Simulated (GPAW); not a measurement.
## carbon nanotube (3, 3); one C replaced by O: current against bias, fitted and tested on a withheld row

System: carbon nanotube (3, 3); one C replaced by O, 143 C and 1 O in the cell. Cell as run: a = 12.068, b = 12.068, c = 29.514 Å, angles 90.0, 90.0, 90.0°, 144 atoms. From the study “The basis that the transmission of a carbon nanotube (3, 3); one C replaced by O needs”.

Method: GPAW LCAO, PAW setups; Landauer transmission from Green's functions with principal layers (ASE), zero bias; GPAW LCAO, PAW setups; Landauer transmission from Green's functions with principal layers (ASE), zero bias (GPAW 26.7.0). Settings shared by all rows: szp(dzp) basis, PBE, grid spacing 0.18 Å, smearing width 0.1 eV, energies (-3, 3, 0.075) eV, broadening 0.0001 eV, 1×1×3 SCF mesh, 15 k-points along the leads, period 7.37854 Å, temperature 77 K, repeats 2. The geometry was built from estimated bond lengths and not relaxed, so the numbers describe this model structure. The currents use the zero-bias T(E) throughout, which holds only while the bias is small against the distance to the nearest feature.

Current through one cell, from the zero-bias transmission. not self-consistent under bias; the bias window is split evenly.

Computed values, one withheld:

```csv
bias (V),current (μA)
0.1,10.0
0.2,20.2
0.5,51.6
1,107.1
1.5,?
2,232.1
```

Fit the rows given and predict the current at bias = 1.5 V.

**Law.** With a transmission fixed at zero bias and a window split evenly, the current is odd in the bias: the first term is the conductance and the next ones follow the change of the transmission across the window. In symbols, I = c1 V + c3 V³ + c5 V⁵, with current in μA.

**Fit.** Least squares on 5 rows gives c1 = 101.419, c3 = 6.3766 and c5 = -0.67976.

```csv
bias (V),computed,fit,computed − fit
0.1,10.0,10.15,-0.15
0.2,20.2,20.33,-0.13
0.5,51.6,51.49,0.11
1,107.1,107.12,-0.02
2,232.1,232.10,0.00
```

In this fit the linear term is a conductance of 1.31 G₀ (G₀ = 77.48 μS).

**Prediction.** At bias = 1.5 V the law predicts 168.49 μA. The computed value is 153.0 μA, 15.49 below the prediction (9.2 % of it). The row lies between fitted rows, so this is an interpolation. The miss is 150 times the rms residual of the fit, 0.10.

So the prediction fails: the law follows the fitted rows but not this one.

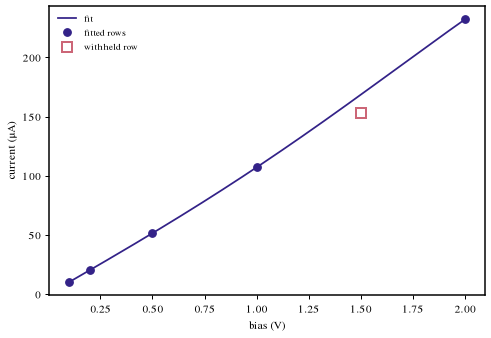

The rows, the fitted law and the withheld row.

Cost of the run (GPAW, transmission, PBE, LCAO, C143O, 144 atoms, k-mesh 1×1×3, basis szp(dzp), transverse mesh 1×1): 24 min of wall time on 1 thread of Arm Neoverse V1, shared host.

[Logs are printed without paths, hosts, clocks, repeated set-up lines and the standing remarks that a program may print on its own settings, such as how far it seeks lower states.]

[Hosts, paths, dates, database ids (printed as entryN), source tags and the programs' standing remarks are cut or masked in the printed files.]
